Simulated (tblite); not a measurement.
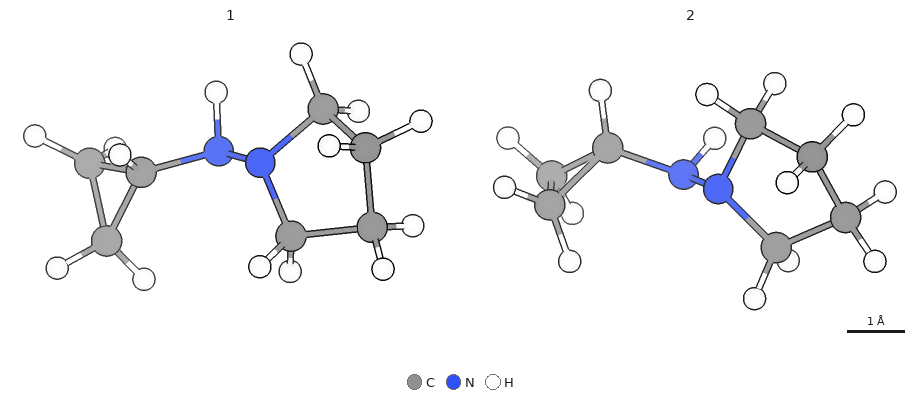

Two geometries of C7H14N2, drawn at one scale. One is the start of a relaxation, the other its converged end. Style: ball-and-stick. Shown at a tilt.

Method: GFN2-xTB geometry optimisation, gas phase in tblite. 

### Which geometry has the lower energy?

Structure 2 is the relaxed one. An H atom moves most after the best rigid fit: 1.70 Å. Largest moves by element: H 1.70 Å, C 1.00 Å, N 0.48 Å. Among the contacts that change: C–H 1.126 → 1.079 Å, C–N 1.420 → 1.466 Å, H–N 1.060 → 1.028 Å, C–H 1.107 → 1.078 Å. Among the angles between lasting bonds that change: H–C–H 116.6° → 108.4°, H–C–H 115.9° → 108.4°, C–C–H 111.1° → 118.3°. Among other motions, torsion angles change about N–N by about 70°, C–N by about 30°. The energy falls by 17.9 kcal/mol in 165 geometry steps.
